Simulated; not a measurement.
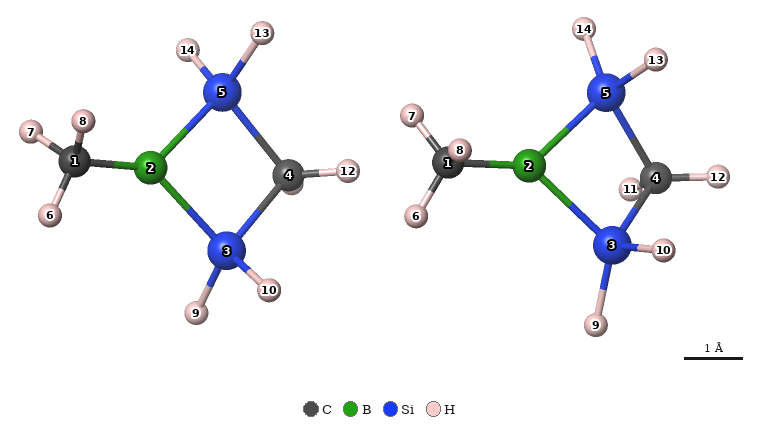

Two geometries of C2H9BSi2, drawn at one scale. One is the start of a relaxation, the other its converged end. Style: ball-and-stick. Shown at a tilt.

Level of theory: RKS PBE0-D4/def2-TZVP. Set-up: force threshold 0.005 eV/Å; at most 150 steps.

Which geometry has the lower energy?

The right one is the relaxed one. The start comes from PBE-D4/def2-SVP. Over 17 accepted moves (18 points after the start) the energy falls by 0.098 eV. Largest force component: 0.52 eV/Å at the start, 0.0045 eV/Å at the end. The line search rejected the trial step at point 7 of the run, counted from 0. The atom that moves furthest after the best rigid fit is H10 (0.79 Å). By element the largest moves are H 0.79 Å, C 0.28 Å, Si 0.25 Å, B 0.05 Å. Some distances before and after: C4–Si5 1.928 → 1.900 Å, Si3–H10 1.515 → 1.495 Å, B2–Si5 2.058 → 2.040 Å, C1–H6 1.108 → 1.092 Å. Among the angles between lasting bonds that change: B2–Si5–H13 116.8° → 108.8°, B2–Si5–H14 115.7° → 123.6°, B2–C1–H7 109.1° → 115.6°. Among other motions, torsion angles change about C4–Si5 by about 30°, Si3–C4 by about 30°, C1–B2 by about 30°. Cost: 96 s on 4 threads of Arm Neoverse V1, on a shared host.
